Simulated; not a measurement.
**MgCl2 (SMILES [Cl][Mg][Cl]) at BLYP/STO-3G**

Aim: the electronic atomisation energy of MgCl2 at BLYP/STO-3G, from 3 runs. 

Program for the calculation: unnamed code.

41 further runs of the same task are left out: 12 that didn't finish, 29 set aside as unsound or not needed.

### 1 Starting point

MgCl2: 3 atoms, total charge 0, spin state singlet. As SMILES, `[Cl][Mg][Cl]`. The shape comes from GFN2-xTB, which is rough for such elements, and wasn't checked as a minimum.

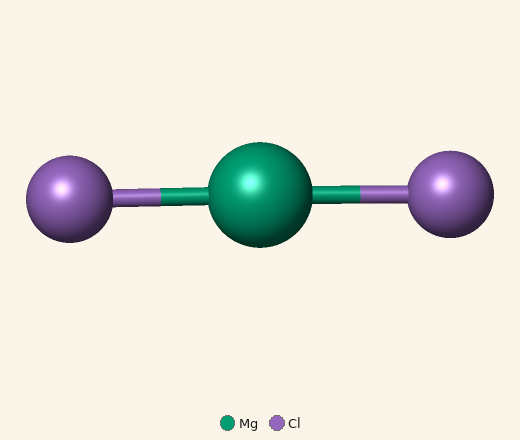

Viewed from a chosen angle; magnesium teal, chlorine purple.

### 2 A single-point energy at BLYP/STO-3G

The input, run.yaml:

```yaml
basis:
  gaussian: {orbitals: STO-3G}
crystal:
  periodic: [false, false, false]
  atoms:
    - {symbol: Mg, position_ang: [-0.012090, -0.006970, -0.000690]}
    - {symbol: Cl, position_ang: [-0.010090, -0.016320, 2.119970]}
    - {symbol: Cl, position_ang: [0.022170, 0.023290, -2.119290]}
hamiltonian: {xc: {name: BLYP}}
accuracy: high
```

Command:

```bash
$ dft run run.yaml --threads 1 --pin off --max-ram 2610MiB --events-out events.jsonl --progress --plain --runs-dir runs
```

The log of the run:

```text
Warning: RAYON_NUM_THREADS=1 ignored (pool sized by the plan → 1); use --threads N
Functional definition: BLYP
  name "BLYP"
  parameter beta = 0.0042
  parameter a = 0.04918
  parameter b = 0.132
  parameter c = 0.2533
  parameter d = 0.349
  exchange = b88_x(beta = beta)
  correlation = lyp_c(a = a, b = b, c = c, d = d)
460 factors; integrals over basis functions are off by at most 5.8e-9 eV
mean field evaluation 1: about -30147.1550 eV, gradient 2.9e1 eV
mean field evaluation 2: about -30144.2026 eV, gradient 4.2e1 eV
mean field evaluation 4: about -30150.5339 eV, gradient 4.0e-1 eV
mean field evaluation 8: about -30150.5199 eV, gradient 1.8e-3 eV
mean field evaluation 16: about -30150.5199 eV, gradient 6.0e-10 eV
mean field -30150.51985044 eV, -1108.0111677472 hartree, gradient 1.2e-9 eV, S^2 0.000000; 0 other end points of the search recorded, 0 dependent functions left out
reference -30150.51988710 eV, -1108.0111690945 hartree; 23, 23 occupied and 4, 4 virtual orbitals, 460 factors
Total energy: -30150.51988710 eV, -1108.0111690945 hartree
```

It took 1.4 s on 1 thread of Arm Neoverse V1, shared host; peak memory 0.1 GiB.

### 3 The Cl atom

The input, run.yaml:

```yaml
basis:
  gaussian:
    orbitals: STO-3G
crystal:
  periodic: [false, false, false]
  atoms:
    - {symbol: Cl, position_ang: [0.000000, 0.000000, 0.000000]}
magnetization:
  spin_polarized: true
  initial_magnetization: 1
hamiltonian:
  xc: {name: BLYP}
accuracy: high
```

Run the same way, it converges to -455.06886 Eh (log not shown).

### 4 The Mg atom at the same level

The input, run.yaml:

```yaml
crystal:
  periodic: [false, false, false]
  atoms:
    - symbol: Mg
      position_ang: [0.000000, 0.000000, 0.000000]
basis:
  gaussian:
    orbitals: STO-3G
hamiltonian:
  xc: {name: BLYP}
accuracy: high
```

Run the same way, it converges to -197.43810 Eh (log not shown).

### 5 Results

Level: BLYP/STO-3G.

| quantity | value |
| --- | --- |
| molecule: total energy | -1108.01117 Eh |
| Cl atom: total energy | -455.06886 Eh |
| Cl atom: ⟨S²⟩ | 0.750 |
| Mg atom: total energy | -197.43810 Eh |
| electronic atomisation energy | 11.847 eV |

What this shows: Taking the molecule apart into free atoms costs 11.85 eV (1143 kJ/mol), before zero-point energy and without spin-orbit coupling. In a minimal basis such a difference can be off by several eV, whatever the method.
